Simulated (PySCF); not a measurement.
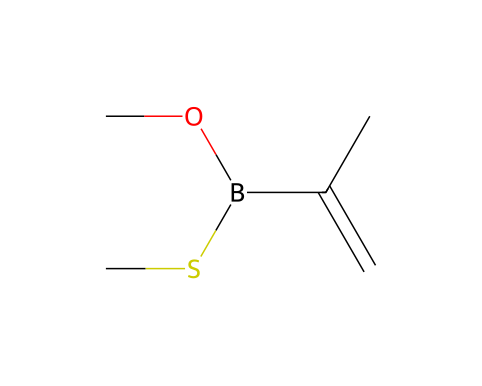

2D structure.

**Give its SMILES.**

C=C(C)B(OC)SC

**What is the molecular formula?**

C5H11BOS.

**An optimisation with GFN2-xTB gave a structure of which point group?**

C1. Other conformers may differ.

The parts below concern this one geometry. Atoms keep their numbers from picture to picture. The geometry was computed by an optimisation with GFN2-xTB. No frequency run is at hand to confirm it as a minimum.

NMR shielding

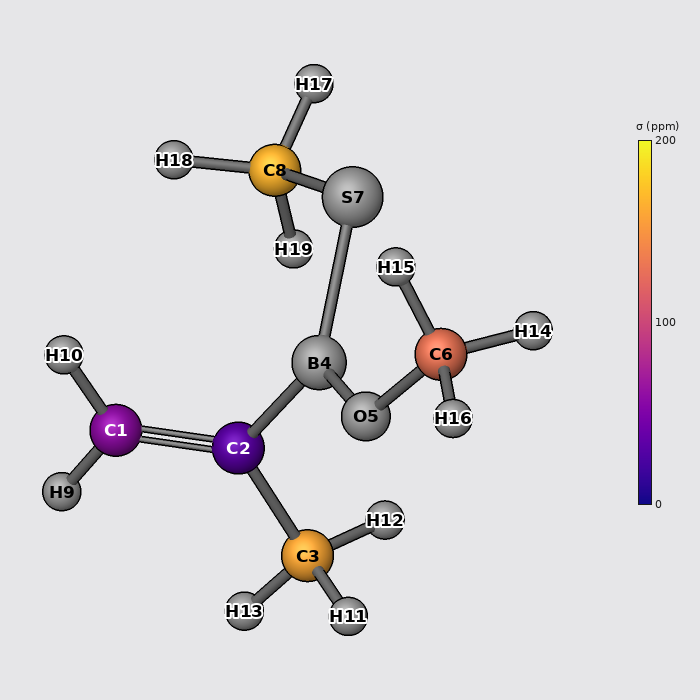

Atoms are coloured by their isotropic NMR shieldings (C only, the others grey). No frequency run is at hand to confirm it as a minimum. Method: GIAO PBE0/pcSseg-1 NMR shielding, non-relativistic, gas phase (PySCF 2.14.0).

Give the isotropic NMR shieldings of the C atoms atom by atom.

```tsv
atom	σ (ppm)
C1	59.0
C2	32.2
C3	160.3
C6	131.1
C8	168.0
```

Electronic properties

No frequency run is at hand to confirm it as a minimum. Level of theory: PBE0/pcSseg-1, gas phase (PySCF 2.14.0).

What does the calculation give?

- dipole moment: 0.50 D
- HOMO energy (Kohn–Sham orbital): −7.08 eV
- LUMO energy (Kohn–Sham orbital): −0.11 eV
- HOMO–LUMO gap: 6.97 eV

Bond orders

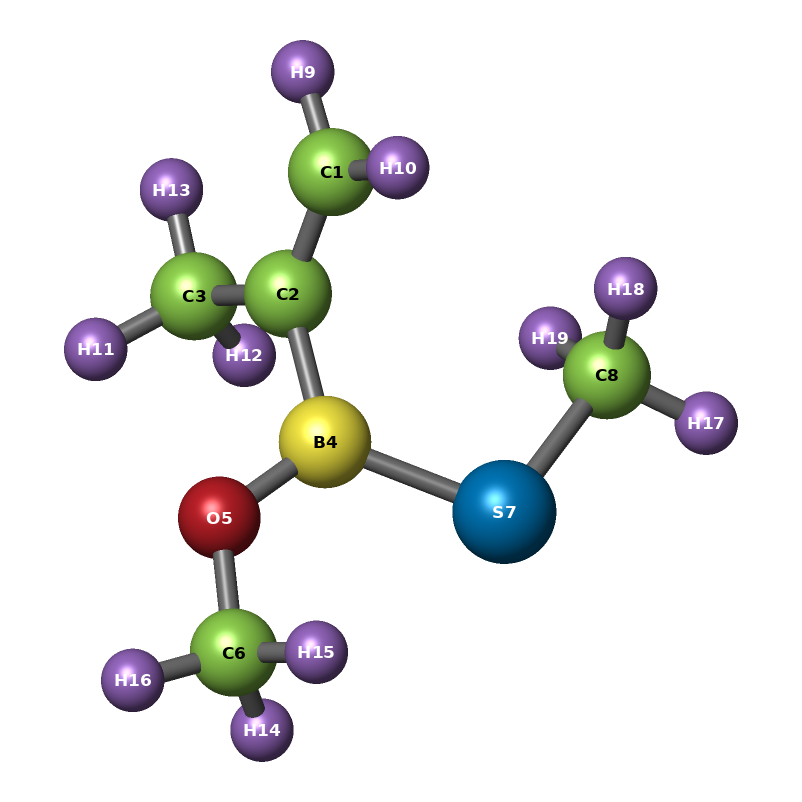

Every bond is drawn as one stick. No frequency run is at hand to confirm it as a minimum. Computed with PBE0/pcSseg-1 (PySCF 2.14.0).

**Which bond between heavy atoms has the highest Mayer bond order?**

C1–C2, 2.00, at a length of 1.328 Å.

List the Mayer bond orders of C1–C2, C2–C3, C2–B4, B4–O5, B4–S7, O5–C6, S7–C8 (bonds between heavy atoms, one of each equivalent set).

```csv
bond,Mayer order,length (Å)
C1–C2,2.00,1.328
C2–C3,1.06,1.505
C2–B4,0.86,1.580
B4–O5,1.25,1.333
B4–S7,1.11,1.825
O5–C6,0.88,1.409
S7–C8,1.00,1.824
```

The geometry is semi-empirical. Around B such bond lengths and angles can be off by a tenth of an ångström or more and by several degrees, and values that hang on the shape move with them.

The PBE0/pcSseg-1 NMR shielding run behind this (19 atoms in its input) needed 34 s on one thread (processor not recorded).
